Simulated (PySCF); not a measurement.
C₁₂H₁₆MoO₂: geometry relaxation (part 3 of 4)

Continued. System: C₁₂H₁₆MoO₂ (Mo(C5H4Me)2(OH)2). Method: PBE0-D3(BJ)/def2-SVP geometry optimisation, gas phase (PySCF 2.14.0). The run did not end well. It belongs to a series of runs on one base structure; here: ligand (both): Cl to OH. The run did not end well; see the last part.

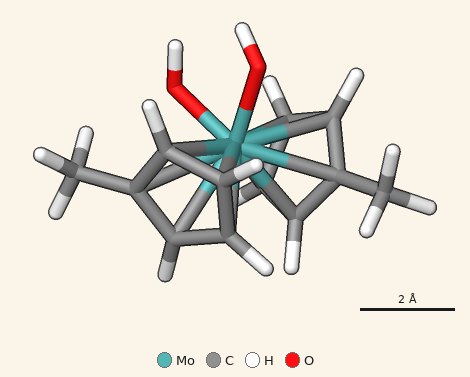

Figure 1. The geometry at step 26 of the log (stick view, seen at a tilt).

### Trajectory as extended XYZ, continued
```
31
Properties=species:S:1:pos:R:3:forces:R:3 step=20 energy=-18625.68925
Mo    0.4002    0.0508   -0.0215   -0.0368   0.0352   0.0671
C    -0.4265    1.2747    1.8045   -0.0543  -0.0259   0.0347
C    -0.2187    2.7421    1.9134   -0.0132   0.0033  -0.0315
C    -1.5420    0.5894    1.2809    0.0263   0.0260   0.0215
C    -1.3272   -0.8162    1.3944   -0.0132   0.0144   0.0127
C    -0.0736   -1.0278    1.9904   -0.0121  -0.0296  -0.0026
C     0.5009    0.2588    2.2166    0.0568  -0.0005  -0.0514
H     0.7692    2.9866    1.4925    0.0004   0.0021   0.0059
H    -0.2613    3.0688    2.9646    0.0185  -0.0007   0.0003
H    -0.9833    3.2936    1.3484   -0.0058  -0.0034   0.0071
H    -2.4184    1.0639    0.8406    0.0198   0.0175  -0.0089
H    -2.0106   -1.5947    1.0592    0.0078  -0.0009  -0.0184
H     0.4018   -1.9865    2.1813    0.0017  -0.0069  -0.0139
H     1.4937    0.4499    2.6165   -0.0049  -0.0183   0.0284
C    -0.3516   -1.3623   -1.6807    0.0476  -0.0266   0.0434
C    -0.5684   -2.8307   -1.5236   -0.0095   0.0348  -0.0014
C    -1.2879   -0.2965   -1.4584    0.0011   0.0008  -0.0347
C    -0.6870    0.9552   -1.8181   -0.0242  -0.0498  -0.0070
C     0.6015    0.6433   -2.3272    0.0173  -0.0321  -0.0267
C     0.8033   -0.7419   -2.2400   -0.0081   0.0355  -0.0300
H     0.3442   -3.3139   -1.1465    0.0059  -0.0071  -0.0055
H    -0.8357   -3.2998   -2.4852    0.0003  -0.0073  -0.0006
H    -1.3819   -3.0432   -0.8156   -0.0040  -0.0035   0.0024
H    -2.3139   -0.4324   -1.1246   -0.0015   0.0085   0.0057
H    -1.1469    1.9403   -1.7922   -0.0066   0.0091   0.0025
H     1.3552    1.3732   -2.6119   -0.0058   0.0082   0.0087
H     1.7390   -1.2563   -2.4466    0.0004   0.0019   0.0015
O     1.7121    1.5583   -0.0041    0.0032   0.0054  -0.0307
H     2.6263    1.2521    0.0743   -0.0053  -0.0087   0.0027
O     2.0666   -1.0318    0.1584   -0.0111   0.0314   0.0263
H     2.8594   -0.4779    0.1539    0.0093  -0.0129  -0.0075
31
Properties=species:S:1:pos:R:3:forces:R:3 step=22 energy=-18625.69485
Mo    0.4029    0.0929   -0.0362   -0.1832  -0.1103   0.1399
C    -0.5341    1.3148    1.7953   -0.1112  -0.0407  -0.0087
C    -0.3506    2.7842    1.9050   -0.0129   0.0015   0.0104
C    -1.6114    0.6141    1.2196    0.1073   0.0848   0.0355
C    -1.3540   -0.7875    1.3105   -0.0512   0.1451  -0.0481
C    -0.1082   -0.9809    1.9350    0.0274  -0.0034   0.0333
C     0.4142    0.3235    2.2056    0.1299  -0.0086  -0.0680
H     0.5566    3.0547    1.3374    0.0005   0.0024   0.0098
H    -0.2223    3.0856    2.9561    0.0042   0.0002  -0.0065
H    -1.2090    3.3282    1.4887   -0.0114   0.0025  -0.0165
H    -2.4813    1.0775    0.7548    0.0011  -0.0050   0.0050
H    -2.0196   -1.5752    0.9624    0.0280  -0.0124  -0.0408
H     0.3707   -1.9328    2.1491    0.0292   0.0058  -0.0035
H     1.3878    0.5511    2.6325    0.0084  -0.0847   0.0541
C    -0.2628   -1.4711   -1.6309    0.1674   0.0353   0.0677
C    -0.4481   -2.9295   -1.3810   -0.0495  -0.0273  -0.0541
C    -1.2212   -0.4075   -1.5015    0.0259   0.0469  -0.1221
C    -0.6246    0.8297   -1.9186   -0.0421  -0.1631   0.0156
C     0.6907    0.5026   -2.3534    0.0317   0.0677  -0.0478
C     0.9028   -0.8721   -2.1808   -0.0623  -0.0413  -0.0324
H     0.4833   -3.3749   -1.0044    0.0057  -0.0047   0.0121
H    -0.7279   -3.4597   -2.3074   -0.0037   0.0056   0.0056
H    -1.2393   -3.1228   -0.6439   -0.0170   0.0061   0.0243
H    -2.2594   -0.5343   -1.2046    0.0036  -0.0054   0.0186
H    -1.0933    1.8080   -1.9779   -0.0467   0.0234  -0.0040
H     1.4429    1.2236   -2.6631    0.0008   0.0094   0.0188
H     1.8486   -1.3901   -2.3232    0.0103   0.0219   0.0094
O     1.5613    1.7169   -0.0511    0.0052   0.0734  -0.0422
H     2.4912    1.5282    0.1366   -0.0157  -0.0522   0.0150
O     2.1574   -0.8119    0.2445    0.0070   0.0434   0.0101
H     2.8954   -0.1959    0.1383    0.0134  -0.0162   0.0097
31
Properties=species:S:1:pos:R:3:forces:R:3 step=23 energy=-18625.70228
Mo    0.3976    0.1177   -0.0470   -0.2885  -0.1796   0.0933
C    -0.5840    1.3292    1.8052   -0.0645  -0.0800  -0.0280
C    -0.4068    2.7984    1.9250    0.0210  -0.0127   0.0254
C    -1.6430    0.6338    1.1925    0.1612   0.0722   0.0324
C    -1.3682   -0.7683    1.2545   -0.0489   0.2197  -0.0669
C    -0.1255   -0.9661    1.8907    0.0338   0.0556   0.0567
C     0.3739    0.3421    2.1995    0.0947  -0.0112  -0.0819
H     0.4142    3.0892    1.2441   -0.0022   0.0075   0.0224
H    -0.1272    3.0764    2.9524   -0.0124   0.0026  -0.0028
H    -1.3214    3.3402    1.6511   -0.0167   0.0108  -0.0287
H    -2.5071    1.1019    0.7214   -0.0161  -0.0240   0.0143
H    -2.0276   -1.5543    0.8921    0.0311  -0.0154  -0.0389
H     0.3510   -1.9187    2.1072    0.0347   0.0111   0.0080
H     1.3390    0.5766    2.6420    0.0086  -0.1065   0.0579
C    -0.2101   -1.5236   -1.6084    0.1712   0.0148   0.1116
C    -0.3645   -2.9749   -1.3077   -0.0581  -0.0827  -0.0779
C    -1.1915   -0.4775   -1.5263   -0.0285   0.0586  -0.1187
C    -0.6155    0.7558   -1.9750   -0.0423  -0.1118   0.0551
C     0.7159    0.4457   -2.3679    0.0886   0.1277  -0.0779
C     0.9514   -0.9184   -2.1505    0.0118  -0.1065  -0.0441
H     0.5832   -3.3926   -0.9405    0.0021  -0.0019   0.0218
H    -0.6543   -3.5403   -2.2102   -0.0050   0.0148   0.0069
H    -1.1356   -3.1616   -0.5482   -0.0183   0.0124   0.0340
H    -2.2336   -0.6121   -1.2470    0.0091  -0.0187   0.0231
H    -1.1018    1.7220   -2.0748   -0.0615   0.0200  -0.0030
H     1.4578    1.1721   -2.6900   -0.0003   0.0097   0.0215
H     1.9080   -1.4244   -2.2616    0.0189   0.0345   0.0149
O     1.4716    1.7954   -0.0866   -0.0224   0.0994  -0.0335
H     2.3997    1.6632    0.1510   -0.0124  -0.0569   0.0251
O     2.1917   -0.6870    0.2848   -0.0012   0.0409  -0.0438
H     2.9013   -0.0506    0.1216    0.0127  -0.0046   0.0215
31
Properties=species:S:1:pos:R:3:forces:R:3 step=25 energy=-18625.68963
Mo    0.3602    0.1483   -0.0660   -0.1840  -0.2845  -0.2606
C    -0.5790    1.2989    1.8726    0.9746   0.2057   0.3720
C    -0.3893    2.7608    2.0537    0.1200   0.0138   0.0569
C    -1.6247    0.6710    1.2056   -0.3272  -0.1573  -0.1085
C    -1.3639   -0.7316    1.1825    0.1290  -0.2674   0.0232
C    -0.1162   -0.9903    1.8151   -0.3205  -0.1509  -0.1610
C     0.3966    0.2833    2.1983   -0.4602   0.4674  -0.1097
H     0.2927    3.1113    1.2566   -0.0213  -0.0078  -0.0203
H     0.0985    2.9800    3.0147   -0.0685  -0.0154   0.0408
H    -1.3427    3.3039    2.0041    0.0117   0.0121  -0.0328
H    -2.4828    1.1775    0.7659   -0.0287  -0.0184   0.0144
H    -2.0246   -1.4917    0.7725   -0.0169  -0.0005   0.0431
H     0.3541   -1.9554    1.9882   -0.0468  -0.0126  -0.0165
H     1.3621    0.4550    2.6699   -0.0415   0.0533  -0.0345
C    -0.1606   -1.5289   -1.6227   -0.3686  -0.3266   0.2823
C    -0.2612   -2.9800   -1.2960    0.0215  -0.0782   0.0124
C    -1.2069   -0.5495   -1.5688   -0.1983  -0.1207   0.1761
C    -0.7163    0.6976   -2.0326    0.1764   0.4819  -0.0190
C     0.6398    0.4899   -2.4096   -0.0639  -0.3558   0.1356
C     0.9520   -0.8664   -2.1628    0.6132   0.4388  -0.3089
H     0.7112   -3.3684   -0.9595   -0.0217   0.0107   0.0036
H    -0.5770   -3.5702   -2.1728   -0.0012   0.0150  -0.0099
H    -0.9943   -3.1665   -0.4968    0.0236   0.0015  -0.0205
H    -2.2401   -0.7385   -1.2870    0.0155  -0.0342   0.0014
H    -1.2767    1.6254   -2.1362    0.0195  -0.0327  -0.0017
H     1.3334    1.2635   -2.7296   -0.0003  -0.0298   0.0106
H     1.9378   -1.3164   -2.2583    0.0286   0.0451  -0.0065
O     1.3889    1.8545   -0.1170   -0.0750   0.0083   0.0370
H     2.3054    1.6911    0.1453    0.0045   0.0972   0.0274
O     2.1774   -0.5999    0.2777    0.0904   0.0136  -0.1321
H     2.8848    0.0308    0.0865    0.0160   0.0284   0.0058
31
Properties=species:S:1:pos:R:3:forces:R:3 step=26 energy=-18625.71604
Mo    0.3733    0.1431   -0.0611   -0.1896  -0.1792  -0.1915
C    -0.5995    1.3172    1.8429    0.5410   0.1292   0.2065
C    -0.4287    2.7836    2.0019    0.0790   0.0014   0.0646
C    -1.6406    0.6578    1.1861   -0.1563  -0.0306  -0.0643
C    -1.3632   -0.7418    1.1911    0.0611  -0.1542  -0.0124
C    -0.1201   -0.9714    1.8348   -0.1808  -0.0947  -0.0749
C     0.3740    0.3190    2.1961   -0.2046   0.2684  -0.0512
H     0.3086    3.1179    1.2488   -0.0088  -0.0112  -0.0275
H    -0.0229    3.0281    2.9945   -0.0539  -0.0099   0.0279
H    -1.3770    3.3199    1.8622    0.0106   0.0090  -0.0241
H    -2.5019    1.1440    0.7296   -0.0239  -0.0132   0.0139
H    -2.0126   -1.5165    0.7900   -0.0123   0.0016   0.0266
H     0.3603   -1.9274    2.0284   -0.0312  -0.0078  -0.0060
H     1.3344    0.5155    2.6677   -0.0242   0.0147  -0.0145
C    -0.1561   -1.5459   -1.6042   -0.1889  -0.1411   0.1432
C    -0.2865   -2.9939   -1.2734    0.0083  -0.0608  -0.0023
C    -1.1838   -0.5420   -1.5647   -0.0784  -0.0808   0.0814
C    -0.6600    0.6968   -2.0294    0.1152   0.2537  -0.0190
C     0.6938    0.4496   -2.3962   -0.0318  -0.1922   0.0971
C     0.9786   -0.9077   -2.1446    0.3183   0.2010  -0.1397
H     0.6717   -3.3975   -0.9154   -0.0129   0.0123   0.0037
H    -0.5930   -3.5817   -2.1552   -0.0023   0.0144  -0.0076
H    -1.0394   -3.1669   -0.4902    0.0178   0.0024  -0.0117
H    -2.2233   -0.7101   -1.2932    0.0107  -0.0295   0.0138
H    -1.1964    1.6361   -2.1505    0.0037  -0.0288   0.0048
H     1.4093    1.2031   -2.7159   -0.0102  -0.0073   0.0094
H     1.9568   -1.3760   -2.2290    0.0246   0.0390  -0.0013
O     1.3885    1.8587   -0.1154   -0.0476   0.0109   0.0183
H     2.3044    1.7180    0.1619   -0.0008   0.0577   0.0218
O     2.1941   -0.5883    0.2956    0.0674  -0.0010  -0.0945
H     2.8957    0.0478    0.1003    0.0009   0.0266   0.0091
31
Properties=species:S:1:pos:R:3:forces:R:3 step=28 energy=-18625.73651
Mo    0.3655    0.1524   -0.0745   -0.1302  -0.1273  -0.0741
C    -0.6196    1.3270    1.8426   -0.0609   0.0114  -0.0726
C    -0.4523    2.7910    2.0175   -0.0006  -0.0078   0.0192
C    -1.6589    0.6626    1.1665    0.0657   0.0603   0.0076
C    -1.3723   -0.7395    1.1607   -0.0043   0.0713   0.0096
C    -0.1360   -0.9639    1.8144    0.0225   0.0821   0.0046
C     0.3438    0.3352    2.1881    0.0843  -0.1686   0.0759
H     0.2925    3.1260    1.2709   -0.0022  -0.0048   0.0027
H    -0.0684    3.0265    3.0207   -0.0179  -0.0007   0.0105
H    -1.3976    3.3289    1.8622    0.0150  -0.0016  -0.0157
H    -2.5257    1.1420    0.7129   -0.0046   0.0117   0.0095
H    -2.0165   -1.5174    0.7582   -0.0272   0.0173   0.0225
H     0.3474   -1.9168    2.0156   -0.0199  -0.0064   0.0017
H     1.2977    0.5336    2.6709    0.0118  -0.0045  -0.0122
C    -0.1240   -1.5759   -1.5876    0.0337  -0.0108  -0.0250
C    -0.2530   -3.0226   -1.2435    0.0081   0.0310   0.0093
C    -1.1599   -0.5761   -1.5789    0.0277  -0.0360   0.0223
C    -0.6351    0.6648   -2.0510   -0.0523   0.0213   0.0143
C     0.7238    0.4133   -2.3911    0.1085   0.0189  -0.0045
C     1.0205   -0.9349   -2.1233   -0.0551  -0.0268   0.0363
H     0.7035   -3.4205   -0.8760   -0.0011   0.0024  -0.0092
H    -0.5560   -3.6152   -2.1228    0.0030  -0.0041  -0.0034
H    -1.0085   -3.1888   -0.4615    0.0057  -0.0021  -0.0128
H    -2.2007   -0.7521   -1.3185    0.0019  -0.0063   0.0009
H    -1.1765    1.5973   -2.1971    0.0123  -0.0217  -0.0016
H     1.4423    1.1649   -2.7079   -0.0123   0.0191  -0.0017
H     2.0070   -1.3893   -2.1820    0.0093   0.0175  -0.0027
O     1.3222    1.9044   -0.1310   -0.0360  -0.0027  -0.0208
H     2.2324    1.8086    0.1814    0.0007   0.0179   0.0118
O     2.2127   -0.5161    0.2886    0.0359   0.0360  -0.0214
H     2.8885    0.1399    0.0689   -0.0212   0.0141   0.0190
31
Properties=species:S:1:pos:R:3:forces:R:3 step=29 energy=-18625.74387
Mo    0.3529    0.1577   -0.0854   -0.0968  -0.0730  -0.0169
C    -0.6223    1.3236    1.8568   -0.1519  -0.0455  -0.1148
C    -0.4484    2.7830    2.0545   -0.0277  -0.0114  -0.0054
C    -1.6632    0.6731    1.1646    0.1031   0.0612   0.0230
C    -1.3812   -0.7312    1.1409    0.0060   0.0863   0.0126
C    -0.1457   -0.9693    1.7941    0.0594   0.1401   0.0185
C     0.3355    0.3247    2.1864    0.1080  -0.2461   0.1024
H     0.2918    3.1222    1.3046    0.0004   0.0049   0.0165
H    -0.0622    3.0016    3.0604    0.0011   0.0042   0.0014
H    -1.3910    3.3278    1.9075    0.0095  -0.0034  -0.0104
H    -2.5327    1.1589    0.7227    0.0144   0.0186   0.0087
H    -2.0320   -1.5030    0.7381   -0.0330   0.0180   0.0155
H     0.3335   -1.9248    1.9919   -0.0266  -0.0162  -0.0001
H     1.2882    0.5109    2.6766    0.0214   0.0055  -0.0253
C    -0.1020   -1.5900   -1.5875    0.0533   0.0168  -0.0804
C    -0.2149   -3.0381   -1.2433    0.0103   0.0570   0.0233
C    -1.1528   -0.6047   -1.5899    0.0484  -0.0181   0.0243
C    -0.6433    0.6435   -2.0636   -0.1198  -0.0568   0.0223
C     0.7207    0.4088   -2.3926    0.1430   0.0695  -0.0354
C     1.0360   -0.9339   -2.1196   -0.0836  -0.0646   0.0688
H     0.7469   -3.4257   -0.8794    0.0041  -0.0050  -0.0113
H    -0.5156   -3.6317   -2.1226    0.0046  -0.0116  -0.0017
H    -0.9653   -3.2120   -0.4582   -0.0027  -0.0032  -0.0083
H    -2.1911   -0.7974   -1.3321   -0.0047   0.0089  -0.0141
H    -1.1990    1.5655   -2.2183    0.0119  -0.0033  -0.0046
H     1.4320    1.1690   -2.7051   -0.0183   0.0208  -0.0077
H     2.0320   -1.3684   -2.1667   -0.0031   0.0005  -0.0077
O     1.2665    1.9348   -0.1441   -0.0230  -0.0095  -0.0334
H     2.1725    1.8667    0.1872    0.0021   0.0037   0.0023
O     2.2195   -0.4633    0.2735    0.0079   0.0449   0.0171
H     2.8732    0.2107    0.0420   -0.0177   0.0069   0.0207
31
Properties=species:S:1:pos:R:3:forces:R:3 step=31 energy=-18625.75892
Mo    0.3061    0.1724   -0.1146   -0.0448   0.0778  -0.0233
C    -0.6001    1.2918    1.9191   -0.0939  -0.1091  -0.1780
C    -0.3972    2.7350    2.1869   -0.0218  -0.0100  -0.0113
C    -1.6541    0.7082    1.1820    0.1285  -0.0278   0.0247
C    -1.4062   -0.7033    1.0896    0.0408   0.0736   0.0890
C    -0.1670   -1.0022    1.7248    0.0507   0.1929   0.0594
C     0.3390    0.2604    2.1853   -0.0429  -0.2816   0.0760
H     0.2830    3.1106    1.3981   -0.0060   0.0063   0.0096
H     0.0654    2.8960    3.1708    0.0078   0.0071  -0.0014
H    -1.3415    3.2933    2.1364   -0.0053   0.0000  -0.0009
H    -2.5215    1.2350    0.7862    0.0183   0.0174  -0.0003
H    -2.0925   -1.4423    0.6857   -0.0183   0.0192   0.0142
H     0.2851   -1.9765    1.8936   -0.0324  -0.0229  -0.0056
H     1.3001    0.3986    2.6753    0.0187   0.0219  -0.0410
C    -0.0537   -1.6072   -1.6079   -0.0144   0.0190  -0.0564
C    -0.0946   -3.0563   -1.2578    0.0135   0.0202   0.0275
C    -1.1563   -0.6792   -1.6200    0.0432  -0.0233   0.0474
C    -0.7134    0.5907   -2.0995   -0.1461  -0.0432   0.0467
C     0.6638    0.4320   -2.4121    0.1630   0.0493  -0.0622
C     1.0493   -0.8924   -2.1315   -0.0183  -0.0112   0.0413
H     0.8940   -3.4018   -0.9249    0.0023  -0.0049   0.0001
H    -0.3962   -3.6652   -2.1264    0.0034  -0.0067  -0.0004
H    -0.8122   -3.2593   -0.4494   -0.0091  -0.0027  -0.0009
H    -2.1835   -0.9256   -1.3654   -0.0070   0.0066  -0.0435
H    -1.3197    1.4781   -2.2620    0.0100   0.0226  -0.0035
H     1.3373    1.2281   -2.7191   -0.0296   0.0199  -0.0148
H     2.0705   -1.2651   -2.1658   -0.0136  -0.0289  -0.0127
O     1.1165    2.0004   -0.1827   -0.0025   0.0074  -0.0158
H     2.0128    1.9891    0.1804    0.0129  -0.0104  -0.0262
O     2.2121   -0.3337    0.2354   -0.0099   0.0220   0.0450
H     2.8133    0.3798   -0.0171    0.0028  -0.0007   0.0173
```

Timing: the PBE0-D3(BJ)/def2-SVP geometry optimisation behind this (31 atoms in its input) lasted 95 min of wall time on 2 threads of Intel Xeon at 2.5 GHz, with a peak memory of 3 GiB. The host was shared with other jobs.
